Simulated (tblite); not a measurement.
## Relaxed scan, with input and output: C₄H₈O

System: C₄H₈O.
Method: GFN2-xTB relaxed scan under a harmonic restraint, gas phase (tblite 0.8.0).

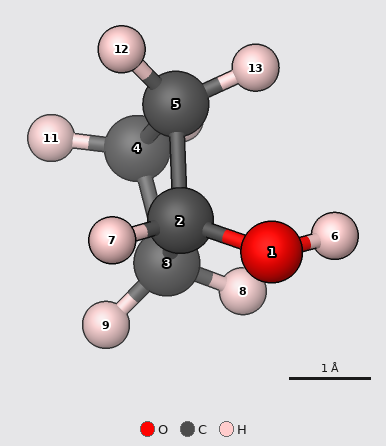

*The structure as given in the input (ball-and-stick view, seen at a tilt; atoms are numbered from 1 in the order of the input).*

## Input
```
{"job": {"xc": "GFN2-xTB", "basis": "xTB", "coordinate": [["t", [1, 2, 3, 4], 1]], "kind": "drive"}, "charge": 0, "multiplicity": 1}
O      1.921120     0.505000     0.682107
C      0.640347    -0.050655     0.696109
C      0.228452    -0.963693    -0.478336
C     -1.109715    -0.213172    -0.565012
C     -0.556889     0.869281     0.375362
H      2.052040     0.957508    -0.159660
H      0.550110    -0.541635     1.666549
H      0.859495    -0.809272    -1.352799
H      0.177811    -2.028482    -0.265557
H     -1.403913     0.122973    -1.557021
H     -1.932373    -0.771020    -0.123944
H     -1.185240     1.152919     1.215889
H     -0.245634     1.770734    -0.151416
```

The first line tells a small driver script what to run in tblite; the rest is the geometry in Å.

Run as:
```bash
OMP_NUM_THREADS=1 python <driver script> task.json out
```

## Output
```
point  coordinate     E/eV
  0     15.700     -454.13145
  1     22.800     -454.09482
  2     29.100     -453.99927
  3     34.800     -453.82735
```

## Results in brief

- outcome: converged
- hardware: 1 CPU thread, shared host
- peak memory: 0.18 GiB

Timing: the tblite run behind this (13 atoms in its input) took 0.31 s of wall time on one thread of Arm Neoverse V2. The machine was shared, so the time is rough.
